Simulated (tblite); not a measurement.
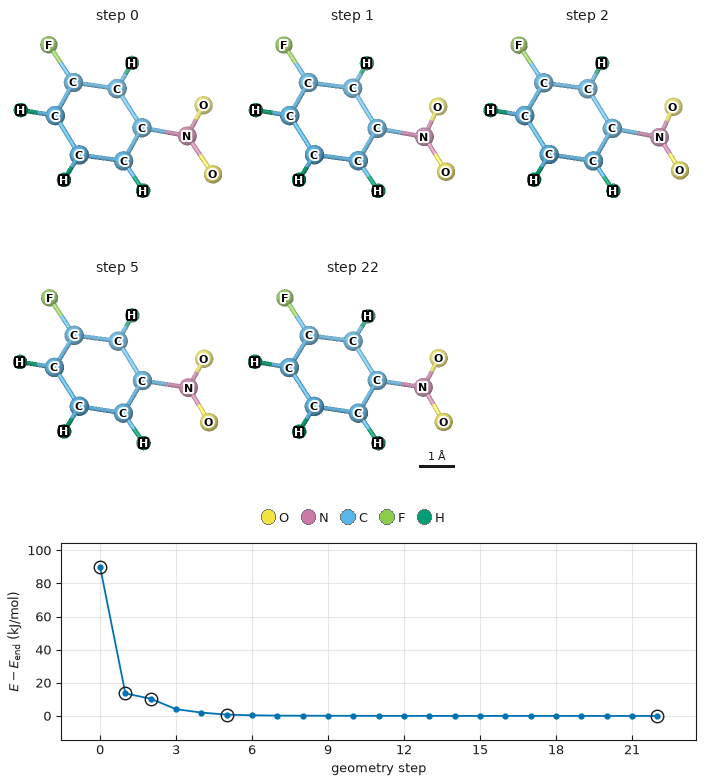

Frames of a relaxation of C6H4FNO2, marked on the history of the run. A ball-and-stick model, seen at a tilt.

The calculation used tblite, GFN2-xTB geometry optimisation, gas phase. 

Q: Describe the path.

A: An O atom moves most after the best rigid fit: 0.18 Å. Largest moves by element: O 0.18 Å, H 0.05 Å, F 0.05 Å, N 0.04 Å, C 0.04 Å. Among the contacts that change: N–O 1.385 → 1.211 Å, N–O 1.265 → 1.210 Å, C–N 1.422 → 1.448 Å, C–H 1.096 → 1.079 Å. Among the angles between lasting bonds that change: O–N–C 123.0° → 117.4°, C–C–C 123.0° → 119.2°, O–N–O 121.2° → 125.1°. Over 22 geometry steps the energy falls by 90.2 kJ/mol. From step 0 to 1: an O atom moves most (0.10 Å), energy −76.6 kJ/mol. From step 1 to 2: an O atom moves most (0.05 Å), energy −3.21 kJ/mol. From step 2 to 5: the N atom moves most (0.05 Å), energy −9.63 kJ/mol. From step 5 to 22: an H atom moves most (0.03 Å), energy −0.78 kJ/mol.

Timing: the GFN2-xTB geometry optimisation behind this (14 atoms in its input) took 0.1 s of wall time on one thread of Intel Xeon 6975P-C, with a peak memory of 0.18 GiB. The host was shared, so the time is rough.
